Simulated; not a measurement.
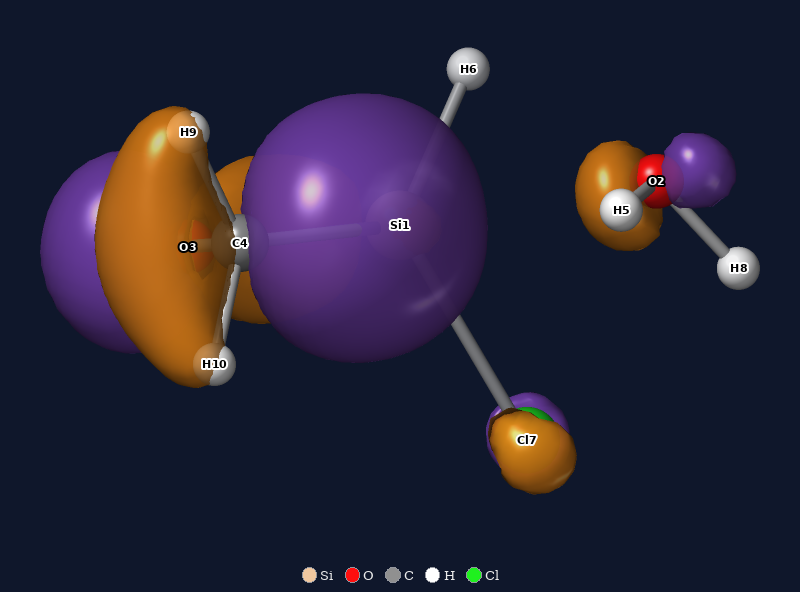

*CH3ClOSi···H2O. The HOMO at ±0.15 Å⁻³ᐟ² (orange and purple are the two phases), seen from one side.*

The product side of a reaction path; geometry: PBE0-D4/def2-TZVP.

These are results of an electronic-structure code, RKS PBE0-D4/def2-TZVPP, not measurements.

```
atom    x (Å)    y (Å)    z (Å)
  Si  -0.5537   0.6353   0.0857
   O   1.6141   0.0846   1.0672
   O  -1.9364   0.1740  -0.7009
   C  -0.9742  -0.9544  -0.6383
   H   1.8537  -0.7616   0.6772
   H  -0.7782   1.1000   1.4583
  Cl   0.4907   2.0435  -0.9923
   H   2.2442   0.7254   0.7211
   H  -1.3469  -1.7960  -0.0553
   H  -0.6133  -1.2508  -1.6228
```

Question: What is the character of this orbital?

Answer: It lies mainly on C4 (about 30 %), O3 (about 30 %) and Si1 (about 20 %). Its energy is −7.35 eV.

Time and hardware: the PBE0-D4/def2-TZVPP run behind this (10 atoms in its input) took 3 s (wall time) on 4 threads of Arm Neoverse V1. The host was shared, so the time is rough. The program was a development build.
